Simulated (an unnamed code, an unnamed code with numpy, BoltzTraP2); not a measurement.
## SiSnC2 (invented, CuAu-ordered zincblende type): electron mobility, acoustic against temperature, fitted and tested on a withheld row

System: SiSnC2 (invented, CuAu-ordered zincblende type), 1 Si, 1 Sn and 2 C in the cell, space group P-4m2. Cell as run: a = 3.327, b = 3.327, c = 4.762 Å, angles 90.0, 90.0, 90.0°, 4 atoms. From the study “SiSnC2 (invented, CuAu-ordered zincblende type): polar coupling, polarons and model mobilities”.

Method: DFT PBE, scalar-relativistic, plane waves, PAW (unnamed code). Settings shared by all rows: cutoff 420 eV. The relaxation-time mobilities include in-scattering, computed again from the inputs after a first pass without it. The continuum model cannot tell whether a carrier traps itself on a few atoms, as holes do in many halides and oxides. Two models stand side by side: the polaron model dresses the carrier and counts polar modes alone, while the relaxation-time model keeps the bare mass and adds acoustic and impurity scattering, so their mobilities need not agree. Hellwarth's formula also reads low where kT is well under the phonon energy, by about 3kT/2ħω. These are closed-form models on parabolic, isotropic bands, good for trends.

Models at n = N_ionised = 1e16 cm^-3; no intervalley or optical deformation scattering.

Computed values, one withheld:

| temperature (K) | electron mobility, acoustic (cm²/Vs) |
| --- | --- |
| 100 | 369000 |
| 150 | 201000 |
| 200 | 131000 |
| 300 | 71100 |
| 400 | 46200 |
| 500 | ? |
| 700 | 19900 |

Fit the rows given and predict the electron mobility, acoustic at temperature = 500 K.

**Law.** Phonon-limited mobilities often follow a power of the temperature over a limited range, a straight line of ln μ against ln T. Only rows from 200 K up are used. In symbols, ln μ = c0 + c1 ln T, with electron mobility, acoustic in cm²/Vs.

**Fit.** Least squares on 4 rows: the means are 5.88617 for ln T and 10.8985 for ln μ; the sums about the means are Sxx = 0.832076 and Sxy = -1.25136. So c1 = Sxy/Sxx = -1.5039 and c0 = 10.8985 − c1 × 5.88617 = 19.751.

| temperature (K) | ln T | ln μ | computed | fit | computed − fit |
| --- | --- | --- | --- | --- | --- |
| 200 | 5.2983 | 11.7830 | 131000 | 130991.4 | 8.6 |
| 300 | 5.7038 | 11.1718 | 71100 | 71186.3 | -86.3 |
| 400 | 5.9915 | 10.7407 | 46200 | 46183.7 | 16.3 |
| 700 | 6.5511 | 9.8985 | 19900 | 19906.5 | -6.5 |

The exponent is c1 = -1.5, so μ goes as T^-1.5 over this range. This recovers the T^(−3/2) law that the deformation-potential formula has built in.

**Prediction.** At temperature = 500 K, ln T = 6.2146, the fit gives ln μ = 10.4049, so the law predicts 33019.8 cm²/Vs. The computed value is 33000 cm²/Vs, 19.8 below the prediction (0.1 % of it). The row lies between fitted rows, so this is an interpolation.

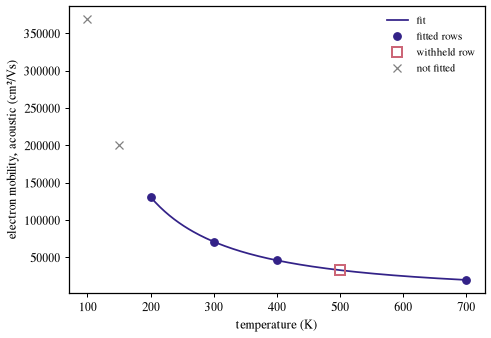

The rows, the fitted law and the withheld row.

Wall times in the study that this comes from, which may hold more runs than are used here (SiSnC2, 4 atoms), all on 2 threads of Arm Neoverse V2, shared host:

| program | run | level | k-mesh | cutoff | dense mesh | runs | wall time |
| --- | --- | --- | --- | --- | --- | --- | --- |
| unnamed code | SCF | PBE | 6×6×4 | 420 eV | – | 1 | 1.2 s |
| unnamed code | cell relaxation | PBE | 6×6×4 | 420 eV | – | 1 | 6.5 s |
| unnamed code | cell relaxation | PBE | 8×8×6 | 420 eV | – | 2 | 9.7 to 11 s each |
| unnamed code | SCF | PBE | 8×8×6 | 420 eV | – | 1 | 2.2 s |
| unnamed code | SCF, dense-mesh levels and bands, from a saved state | PBE | 8×8×6 | 420 eV | 18×18×12 | 1 | 17 s |
| unnamed code | SCF and states at listed k-points, from a saved state | PBE | 8×8×6 | 420 eV | – | 3 | 3.7 to 10 s each |
| BoltzTraP2 | BoltzTraP2 interpolation and integration | PBE | – | – | 18×18×12 | 1 | 4.3 s |
| unnamed code | relaxation of atoms and states at listed k-points | PBE | 6×6×6 | 420 eV | – | 6 | 5.5 to 14 s each |
| unnamed code | DFPT phonons | PBE | 8×8×6 | 420 eV | – | 1 | 84 s |
| unnamed code | SCF | PBE, spin-orbit | 8×8×6 | 420 eV | – | 1 | 14 s |
| unnamed code | SCF, dense-mesh levels and bands, from a saved state | PBE, spin-orbit | 8×8×6 | 420 eV | 16×16×10 | 1 | 76 s |
| unnamed code | SCF and states at listed k-points, from a saved state | PBE, spin-orbit | 8×8×6 | 420 eV | – | 3 | 17 to 58 s each |
| BoltzTraP2 | BoltzTraP2 interpolation and integration | PBE, spin-orbit | – | – | 16×16×10 | 1 | 3.9 s |

[Hosts, paths, dates, database ids (printed as entryN), source tags and the programs' standing remarks are cut or masked in the printed files.]
